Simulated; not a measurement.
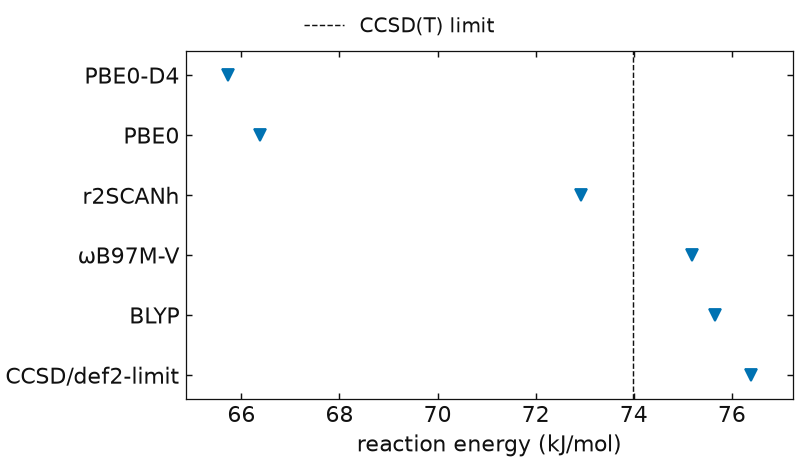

Electronic reaction energy of CH₄OSSi (S[SiH]1CO1) → CH₄OSSi (OC1[SiH2]S1) (SMILES in brackets) at several levels (functionals in def2-TZVPP unless a basis is named), isolated molecules at PBE0-D4 triple-zeta geometries, minima by their frequencies, no zero-point or thermal terms. The line is frozen-core CCSD(T) at the basis limit (MP2 extrapolated from triple and quadruple zeta, plus CCSD(T) less MP2 in a smaller set). No dispersion term is added to PBE0, r2SCANh and BLYP.

Which level comes closest to the line (CCSD(T) limit), and which misses most?

Closest r2SCANh (72.9 kJ/mol), against 74.0 kJ/mol; farthest PBE0-D4 (65.7 kJ/mol).

What do zero-point energy and temperature add?

Zero-point change 1.8 kJ/mol; at 298.15 K and 1 bar the CCSD(T) limit plus thermal terms gives an enthalpy of reaction of 74.8 and a free energy of 77.9 kJ/mol (harmonic PBE0-D4 modes, ideal gas).
